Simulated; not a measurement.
# Molecular dynamics of C2H5BOSi (part 1 of 5)

- system: C2H5BOSi
- method: RKS B3LYP-D4/def2-SVP

It belongs to a series of runs on one base structure; here: dynamics from the highest image of the converged band.

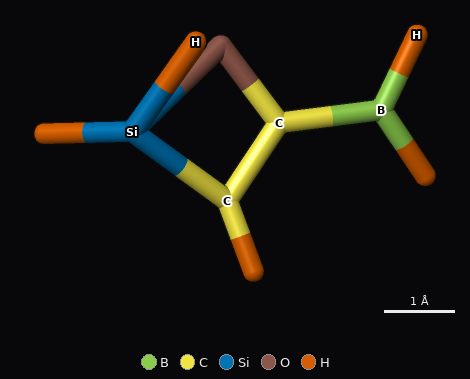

*The input geometry (stick view, seen at a tilt).*

The input
```yaml
crystal:
  periodic: [false, false, false]
  atoms:
    - { symbol: B, position_ang: [-0.85965, -0.39529, -1.626652] }
    - { symbol: C, position_ang: [-0.230841, -0.00166, -0.285655] }
    - { symbol: C, position_ang: [-0.270492, -0.592353, 0.957378] }
    - { symbol: Si, position_ang: [1.172571, 0.392498, 1.551672] }
    - { symbol: O, position_ang: [0.652416, 1.093444, -0.204721] }
    - { symbol: H, position_ang: [-0.438673, 0.067885, -2.655975] }
    - { symbol: H, position_ang: [-1.782545, -1.16982, -1.631084] }
    - { symbol: H, position_ang: [-0.848326, -1.482322, 1.207022] }
    - { symbol: H, position_ang: [1.847638, 0.65127, 0.069485] }
    - { symbol: H, position_ang: [0.841001, 1.385048, 2.621432] }
basis:
  gaussian: { orbitals: def2-SVP }
hamiltonian:
  xc: b3lyp
  dispersion: d4
md:
  timestep: 0.5
  n_steps: 200
  ensemble: nve
  temperature: 300.0
  initial_velocities: maxwell_boltzmann
  seed: 4026
```

Hardware: 2 threads of Arm Neoverse V2, 24 GiB of memory available, shared host.

Launch command:
```bash
dft run input.yaml --threads 2 --pin off --max-ram 3072MiB --backend cpu --events-out ev --progress --plain --runs-dir out
```

The program's output
```
Engine: dft, aarch64-unknown-linux-gnu
Functional definition: B3LYP
  parameter a0 = 0.2
  parameter ax = 0.72
  parameter ac = 0.81
  exchange = (1 - a0 - ax)*slater_x + ax*b88_x + a0*exact_x
  correlation = (1 - ac)*vwn_rpa_c + ac*lyp_c
1089 factors; integrals over basis functions are off by at most 3.1e-4 eV
mean field evaluation 1: about -12739.1898 eV, gradient 5.2e1 eV
mean field evaluation 2: about -12717.4379 eV, gradient 1.0e2 eV
mean field evaluation 4: about -12746.3864 eV, gradient 1.6e1 eV
mean field evaluation 8: about -12746.9847 eV, gradient 2.9e-1 eV
mean field evaluation 16: about -12746.9850 eV, gradient 1.5e-5 eV
mean field -12746.98495218 eV, -468.4430567757 hartree, gradient 1.5e-5 eV, S^2 0.000000; 0 other end points of the search recorded, 0 dependent functions left out
the calculation of the forces begins
reference -12746.98520956 eV, -468.4430662344 hartree; 22, 22 occupied and 77, 77 virtual orbitals, 1089 factors
md step     0: t =     0.00 fs  T =   300.0 K  F+E_penalty+E_count = -12747.33645975 eV  E_kin = 0.310224 eV  conserved = -12747.02623576 eV  (29 SCF iters)
these checks for a lower state are left out or cut short: starts, cluster_reference, orbital_swaps, neighbouring_geometries, increment
1089 factors; integrals over basis functions are off by at most 3.1e-4 eV
mean field -12746.98304199 eV, -468.4429865776 hartree, gradient 1.9e-5 eV, S^2 0.000000; 0 other end points of the search recorded, 0 dependent functions left out
the calculation of the forces begins
reference -12746.98329950 eV, -468.4429960412 hartree; 22, 22 occupied and 77, 77 virtual orbitals, 1089 factors
md step     1: t =     0.50 fs  T =   298.1 K  F+E_penalty+E_count = -12747.33446720 eV  E_kin = 0.308241 eV  conserved = -12747.02622603 eV  (33 SCF iters, 3 dispersion substeps)
[... from here on the SCF iterations and repeated set-up lines of each step are left out, up to the last step ...]
md step     2: t =     1.00 fs  T =   292.9 K  F+E_penalty+E_count = -12747.32905705 eV  E_kin = 0.302858 eV  conserved = -12747.02619933 eV  (28 SCF iters, 3 dispersion substeps)
md step     3: t =     1.50 fs  T =   284.8 K  F+E_penalty+E_count = -12747.32064752 eV  E_kin = 0.294489 eV  conserved = -12747.02615882 eV  (28 SCF iters, 3 dispersion substeps)
md step     4: t =     2.00 fs  T =   274.4 K  F+E_penalty+E_count = -12747.30987512 eV  E_kin = 0.283765 eV  conserved = -12747.02611002 eV  (28 SCF iters, 3 dispersion substeps)
md step     5: t =     2.50 fs  T =   262.5 K  F+E_penalty+E_count = -12747.29751365 eV  E_kin = 0.271456 eV  conserved = -12747.02605815 eV  (27 SCF iters, 3 dispersion substeps)
md step     6: t =     3.00 fs  T =   249.9 K  F+E_penalty+E_count = -12747.28437883 eV  E_kin = 0.258369 eV  conserved = -12747.02601008 eV  (26 SCF iters, 3 dispersion substeps)
md step     7: t =     3.50 fs  T =   237.2 K  F+E_penalty+E_count = -12747.27122642 eV  E_kin = 0.245255 eV  conserved = -12747.02597122 eV  (26 SCF iters, 3 dispersion substeps)
md step     8: t =     4.00 fs  T =   225.1 K  F+E_penalty+E_count = -12747.25866946 eV  E_kin = 0.232725 eV  conserved = -12747.02594472 eV  (26 SCF iters, 3 dispersion substeps)
md step     9: t =     4.50 fs  T =   213.9 K  F+E_penalty+E_count = -12747.24712737 eV  E_kin = 0.221196 eV  conserved = -12747.02593126 eV  (26 SCF iters, 3 dispersion substeps)
md step    10: t =     5.00 fs  T =   203.9 K  F+E_penalty+E_count = -12747.23681445 eV  E_kin = 0.210885 eV  conserved = -12747.02592916 eV  (27 SCF iters, 3 dispersion substeps)
md step    11: t =     5.50 fs  T =   195.2 K  F+E_penalty+E_count = -12747.22776731 eV  E_kin = 0.201833 eV  conserved = -12747.02593473 eV  (26 SCF iters, 3 dispersion substeps)
md step    12: t =     6.00 fs  T =   187.6 K  F+E_penalty+E_count = -12747.21990299 eV  E_kin = 0.193961 eV  conserved = -12747.02594234 eV  (26 SCF iters, 3 dispersion substeps)
md step    13: t =     6.50 fs  T =   181.0 K  F+E_penalty+E_count = -12747.21309825 eV  E_kin = 0.187150 eV  conserved = -12747.02594796 eV  (26 SCF iters, 3 dispersion substeps)
md step    14: t =     7.00 fs  T =   175.3 K  F+E_penalty+E_count = -12747.20726594 eV  E_kin = 0.181319 eV  conserved = -12747.02594681 eV  (26 SCF iters, 3 dispersion substeps)
md step    15: t =     7.50 fs  T =   170.7 K  F+E_penalty+E_count = -12747.20242524 eV  E_kin = 0.176489 eV  conserved = -12747.02593589 eV  (27 SCF iters, 3 dispersion substeps)
md step    16: t =     8.00 fs  T =   167.1 K  F+E_penalty+E_count = -12747.19874955 eV  E_kin = 0.172835 eV  conserved = -12747.02591431 eV  (26 SCF iters, 3 dispersion substeps)
md step    17: t =     8.50 fs  T =   165.1 K  F+E_penalty+E_count = -12747.19658753 eV  E_kin = 0.170706 eV  conserved = -12747.02588104 eV  (25 SCF iters, 3 dispersion substeps)
md step    18: t =     9.00 fs  T =   165.0 K  F+E_penalty+E_count = -12747.19646716 eV  E_kin = 0.170630 eV  conserved = -12747.02583759 eV  (26 SCF iters, 3 dispersion substeps)
md step    19: t =     9.50 fs  T =   167.6 K  F+E_penalty+E_count = -12747.19907978 eV  E_kin = 0.173295 eV  conserved = -12747.02578525 eV  (32 SCF iters, 3 dispersion substeps)
md step    20: t =    10.00 fs  T =   173.6 K  F+E_penalty+E_count = -12747.20526288 eV  E_kin = 0.179538 eV  conserved = -12747.02572496 eV  (32 SCF iters, 3 dispersion substeps)
md step    21: t =    10.50 fs  T =   184.1 K  F+E_penalty+E_count = -12747.21598840 eV  E_kin = 0.190331 eV  conserved = -12747.02565697 eV  (29 SCF iters, 3 dispersion substeps)
md step    22: t =    11.00 fs  T =   200.0 K  F+E_penalty+E_count = -12747.23236228 eV  E_kin = 0.206781 eV  conserved = -12747.02558157 eV  (32 SCF iters, 3 dispersion substeps)
md step    23: t =    11.50 fs  T =   222.5 K  F+E_penalty+E_count = -12747.25562759 eV  E_kin = 0.230127 eV  conserved = -12747.02550051 eV  (32 SCF iters, 3 dispersion substeps)
md step    24: t =    12.00 fs  T =   253.1 K  F+E_penalty+E_count = -12747.28714690 eV  E_kin = 0.261725 eV  conserved = -12747.02542177 eV  (32 SCF iters, 3 dispersion substeps)
md step    25: t =    12.50 fs  T =   293.0 K  F+E_penalty+E_count = -12747.32830505 eV  E_kin = 0.302940 eV  conserved = -12747.02536519 eV  (32 SCF iters, 3 dispersion substeps)
md step    26: t =    13.00 fs  T =   343.2 K  F+E_penalty+E_count = -12747.38024223 eV  E_kin = 0.354870 eV  conserved = -12747.02537256 eV  (32 SCF iters, 3 dispersion substeps)
md step    27: t =    13.50 fs  T =   404.0 K  F+E_penalty+E_count = -12747.44328842 eV  E_kin = 0.417773 eV  conserved = -12747.02551546 eV  (31 SCF iters, 3 dispersion substeps)
md step    28: t =    14.00 fs  T =   474.0 K  F+E_penalty+E_count = -12747.51600256 eV  E_kin = 0.490114 eV  conserved = -12747.02588823 eV  (31 SCF iters, 3 dispersion substeps)
md step    29: t =    14.50 fs  T =   548.7 K  F+E_penalty+E_count = -12747.59393377 eV  E_kin = 0.567376 eV  conserved = -12747.02655745 eV  (31 SCF iters, 3 dispersion substeps)
md step    30: t =    15.00 fs  T =   620.2 K  F+E_penalty+E_count = -12747.66881444 eV  E_kin = 0.641384 eV  conserved = -12747.02743001 eV  (31 SCF iters, 3 dispersion substeps)
md step    31: t =    15.50 fs  T =   678.7 K  F+E_penalty+E_count = -12747.72992232 eV  E_kin = 0.701846 eV  conserved = -12747.02807606 eV  (31 SCF iters, 3 dispersion substeps)
md step    32: t =    16.00 fs  T =   717.8 K  F+E_penalty+E_count = -12747.77003924 eV  E_kin = 0.742278 eV  conserved = -12747.02776167 eV  (31 SCF iters, 3 dispersion substeps)
md step    33: t =    16.50 fs  T =   744.1 K  F+E_penalty+E_count = -12747.79562599 eV  E_kin = 0.769487 eV  conserved = -12747.02613870 eV  (31 SCF iters, 3 dispersion substeps)
md step    34: t =    17.00 fs  T =   780.0 K  F+E_penalty+E_count = -12747.83092116 eV  E_kin = 0.806607 eV  conserved = -12747.02431431 eV  (31 SCF iters, 3 dispersion substeps)
md step    35: t =    17.50 fs  T =   848.2 K  F+E_penalty+E_count = -12747.90150186 eV  E_kin = 0.877144 eV  conserved = -12747.02435803 eV  (31 SCF iters, 3 dispersion substeps)
md step    36: t =    18.00 fs  T =   947.3 K  F+E_penalty+E_count = -12748.00636462 eV  E_kin = 0.979632 eV  conserved = -12747.02673275 eV  (31 SCF iters, 3 dispersion substeps)
md step    37: t =    18.50 fs  T =  1047.3 K  F+E_penalty+E_count = -12748.11250878 eV  E_kin = 1.083014 eV  conserved = -12747.02949460 eV  (31 SCF iters, 3 dispersion substeps)
md step    38: t =    19.00 fs  T =  1112.6 K  F+E_penalty+E_count = -12748.18130700 eV  E_kin = 1.150559 eV  conserved = -12747.03074846 eV  (31 SCF iters, 3 dispersion substeps)
md step    39: t =    19.50 fs  T =  1126.4 K  F+E_penalty+E_count = -12748.19504883 eV  E_kin = 1.164740 eV  conserved = -12747.03030922 eV  (31 SCF iters, 3 dispersion substeps)
md step    40: t =    20.00 fs  T =  1094.4 K  F+E_penalty+E_count = -12748.16068819 eV  E_kin = 1.131685 eV  conserved = -12747.02900280 eV  (28 SCF iters, 3 dispersion substeps)
md step    41: t =    20.50 fs  T =  1035.7 K  F+E_penalty+E_count = -12748.09860779 eV  E_kin = 1.071006 eV  conserved = -12747.02760156 eV  (31 SCF iters, 3 dispersion substeps)
md step    42: t =    21.00 fs  T =   971.6 K  F+E_penalty+E_count = -12748.03114565 eV  E_kin = 1.004662 eV  conserved = -12747.02648393 eV  (31 SCF iters, 3 dispersion substeps)
md step    43: t =    21.50 fs  T =   919.4 K  F+E_penalty+E_count = -12747.97649639 eV  E_kin = 0.950752 eV  conserved = -12747.02574469 eV  (31 SCF iters, 3 dispersion substeps)
md step    44: t =    22.00 fs  T =   891.2 K  F+E_penalty+E_count = -12747.94690421 eV  E_kin = 0.921541 eV  conserved = -12747.02536324 eV  (31 SCF iters, 3 dispersion substeps)
md step    45: t =    22.50 fs  T =   893.0 K  F+E_penalty+E_count = -12747.94875447 eV  E_kin = 0.923442 eV  conserved = -12747.02531294 eV  (31 SCF iters, 3 dispersion substeps)
md step    46: t =    23.00 fs  T =   925.7 K  F+E_penalty+E_count = -12747.98288714 eV  E_kin = 0.957278 eV  conserved = -12747.02560963 eV  (31 SCF iters, 3 dispersion substeps)
md step    47: t =    23.50 fs  T =   984.5 K  F+E_penalty+E_count = -12748.04433667 eV  E_kin = 1.018023 eV  conserved = -12747.02631339 eV  (31 SCF iters, 3 dispersion substeps)
md step    48: t =    24.00 fs  T =  1057.9 K  F+E_penalty+E_count = -12748.12148402 eV  E_kin = 1.094004 eV  conserved = -12747.02748008 eV  (31 SCF iters, 3 dispersion substeps)
md step    49: t =    24.50 fs  T =  1128.0 K  F+E_penalty+E_count = -12748.19547656 eV  E_kin = 1.166452 eV  conserved = -12747.02902493 eV  (30 SCF iters, 3 dispersion substeps)
md step    50: t =    25.00 fs  T =  1171.6 K  F+E_penalty+E_count = -12748.24201472 eV  E_kin = 1.211527 eV  conserved = -12747.03048789 eV  (31 SCF iters, 3 dispersion substeps)
md step    51: t =    25.50 fs  T =  1168.2 K  F+E_penalty+E_count = -12748.23887283 eV  E_kin = 1.208024 eV  conserved = -12747.03084881 eV  (31 SCF iters, 3 dispersion substeps)
md step    52: t =    26.00 fs  T =  1114.1 K  F+E_penalty+E_count = -12748.18106225 eV  E_kin = 1.152069 eV  conserved = -12747.02899371 eV  (31 SCF iters, 3 dispersion substeps)
md step    53: t =    26.50 fs  T =  1035.0 K  F+E_penalty+E_count = -12748.09564790 eV  E_kin = 1.070307 eV  conserved = -12747.02534127 eV  (31 SCF iters, 3 dispersion substeps)
md step    54: t =    27.00 fs  T =   977.6 K  F+E_penalty+E_count = -12748.03377151 eV  E_kin = 1.010933 eV  conserved = -12747.02283846 eV  (31 SCF iters, 3 dispersion substeps)
md step    55: t =    27.50 fs  T =   972.6 K  F+E_penalty+E_count = -12748.02974189 eV  E_kin = 1.005723 eV  conserved = -12747.02401881 eV  (31 SCF iters, 3 dispersion substeps)
md step    56: t =    28.00 fs  T =  1005.9 K  F+E_penalty+E_count = -12748.06754904 eV  E_kin = 1.040139 eV  conserved = -12747.02741031 eV  (31 SCF iters, 3 dispersion substeps)
md step    57: t =    28.50 fs  T =  1034.9 K  F+E_penalty+E_count = -12748.09988819 eV  E_kin = 1.070134 eV  conserved = -12747.02975401 eV  (31 SCF iters, 3 dispersion substeps)
md step    58: t =    29.00 fs  T =  1027.5 K  F+E_penalty+E_count = -12748.09244345 eV  E_kin = 1.062565 eV  conserved = -12747.02987879 eV  (31 SCF iters, 3 dispersion substeps)
md step    59: t =    29.50 fs  T =   980.3 K  F+E_penalty+E_count = -12748.04233471 eV  E_kin = 1.013704 eV  conserved = -12747.02863103 eV  (29 SCF iters, 3 dispersion substeps)
md step    60: t =    30.00 fs  T =   909.7 K  F+E_penalty+E_count = -12747.96783624 eV  E_kin = 0.940725 eV  conserved = -12747.02711097 eV  (31 SCF iters, 3 dispersion substeps)
md step    61: t =    30.50 fs  T =   838.0 K  F+E_penalty+E_count = -12747.89245475 eV  E_kin = 0.866558 eV  conserved = -12747.02589641 eV  (33 SCF iters, 3 dispersion substeps)
md step    62: t =    31.00 fs  T =   783.8 K  F+E_penalty+E_count = -12747.83564805 eV  E_kin = 0.810512 eV  conserved = -12747.02513577 eV  (33 SCF iters, 3 dispersion substeps)
md step    63: t =    31.50 fs  T =   759.2 K  F+E_penalty+E_count = -12747.80992312 eV  E_kin = 0.785118 eV  conserved = -12747.02480502 eV  (32 SCF iters, 3 dispersion substeps)
md step    64: t =    32.00 fs  T =   769.7 K  F+E_penalty+E_count = -12747.82080944 eV  E_kin = 0.795940 eV  conserved = -12747.02486980 eV  (32 SCF iters, 3 dispersion substeps)
md step    65: t =    32.50 fs  T =   814.1 K  F+E_penalty+E_count = -12747.86723604 eV  E_kin = 0.841891 eV  conserved = -12747.02534509 eV  (33 SCF iters, 3 dispersion substeps)
md step    66: t =    33.00 fs  T =   884.9 K  F+E_penalty+E_count = -12747.94132203 eV  E_kin = 0.915038 eV  conserved = -12747.02628441 eV  (31 SCF iters, 3 dispersion substeps)
md step    67: t =    33.50 fs  T =   967.1 K  F+E_penalty+E_count = -12748.02776930 eV  E_kin = 1.000080 eV  conserved = -12747.02768915 eV  (31 SCF iters, 3 dispersion substeps)
md step    68: t =    34.00 fs  T =  1039.6 K  F+E_penalty+E_count = -12748.10429976 eV  E_kin = 1.074989 eV  conserved = -12747.02931095 eV  (31 SCF iters, 3 dispersion substeps)
md step    69: t =    34.50 fs  T =  1078.9 K  F+E_penalty+E_count = -12748.14607543 eV  E_kin = 1.115676 eV  conserved = -12747.03039947 eV  (31 SCF iters, 3 dispersion substeps)
md step    70: t =    35.00 fs  T =  1071.1 K  F+E_penalty+E_count = -12748.13736819 eV  E_kin = 1.107597 eV  conserved = -12747.02977126 eV  (31 SCF iters, 3 dispersion substeps)
md step    71: t =    35.50 fs  T =  1026.3 K  F+E_penalty+E_count = -12748.08819726 eV  E_kin = 1.061260 eV  conserved = -12747.02693730 eV  (31 SCF iters, 3 dispersion substeps)
md step    72: t =    36.00 fs  T =   981.9 K  F+E_penalty+E_count = -12748.03919100 eV  E_kin = 1.015404 eV  conserved = -12747.02378706 eV  (31 SCF iters, 3 dispersion substeps)
md step    73: t =    36.50 fs  T =   977.0 K  F+E_penalty+E_count = -12748.03387124 eV  E_kin = 1.010347 eV  conserved = -12747.02352398 eV  (31 SCF iters, 3 dispersion substeps)
md step    74: t =    37.00 fs  T =  1014.8 K  F+E_penalty+E_count = -12748.07582364 eV  E_kin = 1.049371 eV  conserved = -12747.02645250 eV  (31 SCF iters, 3 dispersion substeps)
md step    75: t =    37.50 fs  T =  1059.2 K  F+E_penalty+E_count = -12748.12477087 eV  E_kin = 1.095252 eV  conserved = -12747.02951936 eV  (31 SCF iters, 3 dispersion substeps)
md step    76: t =    38.00 fs  T =  1070.2 K  F+E_penalty+E_count = -12748.13716334 eV  E_kin = 1.106690 eV  conserved = -12747.03047307 eV  (31 SCF iters, 3 dispersion substeps)
md step    77: t =    38.50 fs  T =  1033.7 K  F+E_penalty+E_count = -12748.09845982 eV  E_kin = 1.068913 eV  conserved = -12747.02954724 eV  (31 SCF iters, 3 dispersion substeps)
md step    78: t =    39.00 fs  T =   961.2 K  F+E_penalty+E_count = -12748.02193152 eV  E_kin = 0.993998 eV  conserved = -12747.02793341 eV  (29 SCF iters, 3 dispersion substeps)
md step    79: t =    39.50 fs  T =   875.9 K  F+E_penalty+E_count = -12747.93217714 eV  E_kin = 0.905703 eV  conserved = -12747.02647396 eV  (31 SCF iters, 3 dispersion substeps)
md step    80: t =    40.00 fs  T =   799.5 K  F+E_penalty+E_count = -12747.85223805 eV  E_kin = 0.826761 eV  conserved = -12747.02547715 eV  (32 SCF iters, 3 dispersion substeps)
md step    81: t =    40.50 fs  T =   747.9 K  F+E_penalty+E_count = -12747.79830476 eV  E_kin = 0.773349 eV  conserved = -12747.02495537 eV  (33 SCF iters, 3 dispersion substeps)
md step    82: t =    41.00 fs  T =   729.4 K  F+E_penalty+E_count = -12747.77905065 eV  E_kin = 0.754210 eV  conserved = -12747.02484062 eV  (32 SCF iters, 3 dispersion substeps)
md step    83: t =    41.50 fs  T =   745.9 K  F+E_penalty+E_count = -12747.79643837 eV  E_kin = 0.771346 eV  conserved = -12747.02509222 eV  (33 SCF iters, 3 dispersion substeps)
md step    84: t =    42.00 fs  T =   793.5 K  F+E_penalty+E_count = -12747.84629807 eV  E_kin = 0.820575 eV  conserved = -12747.02572309 eV  (32 SCF iters, 3 dispersion substeps)
md step    85: t =    42.50 fs  T =   862.1 K  F+E_penalty+E_count = -12747.91821632 eV  E_kin = 0.891451 eV  conserved = -12747.02676564 eV  (33 SCF iters, 3 dispersion substeps)
md step    86: t =    43.00 fs  T =   935.3 K  F+E_penalty+E_count = -12747.99529835 eV  E_kin = 0.967135 eV  conserved = -12747.02816297 eV  (32 SCF iters, 3 dispersion substeps)
md step    87: t =    43.50 fs  T =   992.1 K  F+E_penalty+E_count = -12748.05548667 eV  E_kin = 1.025905 eV  conserved = -12747.02958168 eV  (31 SCF iters, 3 dispersion substeps)
md step    88: t =    44.00 fs  T =  1012.4 K  F+E_penalty+E_count = -12748.07717188 eV  E_kin = 1.046936 eV  conserved = -12747.03023612 eV  (31 SCF iters, 3 dispersion substeps)
md step    89: t =    44.50 fs  T =   988.2 K  F+E_penalty+E_count = -12748.05106717 eV  E_kin = 1.021904 eV  conserved = -12747.02916335 eV  (31 SCF iters, 3 dispersion substeps)
md step    90: t =    45.00 fs  T =   935.1 K  F+E_penalty+E_count = -12747.99333850 eV  E_kin = 0.966932 eV  conserved = -12747.02640640 eV  (31 SCF iters, 3 dispersion substeps)
md step    91: t =    45.50 fs  T =   889.1 K  F+E_penalty+E_count = -12747.94338275 eV  E_kin = 0.919376 eV  conserved = -12747.02400682 eV  (31 SCF iters, 3 dispersion substeps)
md step    92: t =    46.00 fs  T =   880.4 K  F+E_penalty+E_count = -12747.93471303 eV  E_kin = 0.910393 eV  conserved = -12747.02431980 eV  (31 SCF iters, 3 dispersion substeps)
md step    93: t =    46.50 fs  T =   905.5 K  F+E_penalty+E_count = -12747.96325934 eV  E_kin = 0.936364 eV  conserved = -12747.02689557 eV  (31 SCF iters, 3 dispersion substeps)
md step    94: t =    47.00 fs  T =   932.0 K  F+E_penalty+E_count = -12747.99296663 eV  E_kin = 0.963794 eV  conserved = -12747.02917218 eV  (31 SCF iters, 3 dispersion substeps)
md step    95: t =    47.50 fs  T =   929.0 K  F+E_penalty+E_count = -12747.99032412 eV  E_kin = 0.960632 eV  conserved = -12747.02969210 eV  (31 SCF iters, 3 dispersion substeps)
md step    96: t =    48.00 fs  T =   887.1 K  F+E_penalty+E_count = -12747.94611526 eV  E_kin = 0.917285 eV  conserved = -12747.02882985 eV  (31 SCF iters, 3 dispersion substeps)
md step    97: t =    48.50 fs  T =   816.6 K  F+E_penalty+E_count = -12747.87191015 eV  E_kin = 0.844395 eV  conserved = -12747.02751473 eV  (29 SCF iters, 3 dispersion substeps)
md step    98: t =    49.00 fs  T =   735.7 K  F+E_penalty+E_count = -12747.78712193 eV  E_kin = 0.760767 eV  conserved = -12747.02635496 eV  (31 SCF iters, 3 dispersion substeps)
md step    99: t =    49.50 fs  T =   661.5 K  F+E_penalty+E_count = -12747.70961173 eV  E_kin = 0.684051 eV  conserved = -12747.02556098 eV  (31 SCF iters, 3 dispersion substeps)
md step   100: t =    50.00 fs  T =   606.2 K  F+E_penalty+E_count = -12747.65197082 eV  E_kin = 0.626837 eV  conserved = -12747.02513411 eV  (32 SCF iters, 3 dispersion substeps)
md step   101: t =    50.50 fs  T =   576.4 K  F+E_penalty+E_count = -12747.62110395 eV  E_kin = 0.596079 eV  conserved = -12747.02502522 eV  (32 SCF iters, 3 dispersion substeps)
md step   102: t =    51.00 fs  T =   574.0 K  F+E_penalty+E_count = -12747.61878881 eV  E_kin = 0.593577 eV  conserved = -12747.02521197 eV  (32 SCF iters, 3 dispersion substeps)
md step   103: t =    51.50 fs  T =   595.9 K  F+E_penalty+E_count = -12747.64197350 eV  E_kin = 0.616252 eV  conserved = -12747.02572175 eV  (31 SCF iters, 3 dispersion substeps)
```

The B3LYP-D4/def2-SVP dynamics run behind this (10 atoms in its input) took 7.1 min of wall time on 2 threads of Arm Neoverse V2. The machine was shared with other jobs. The program was a development build.
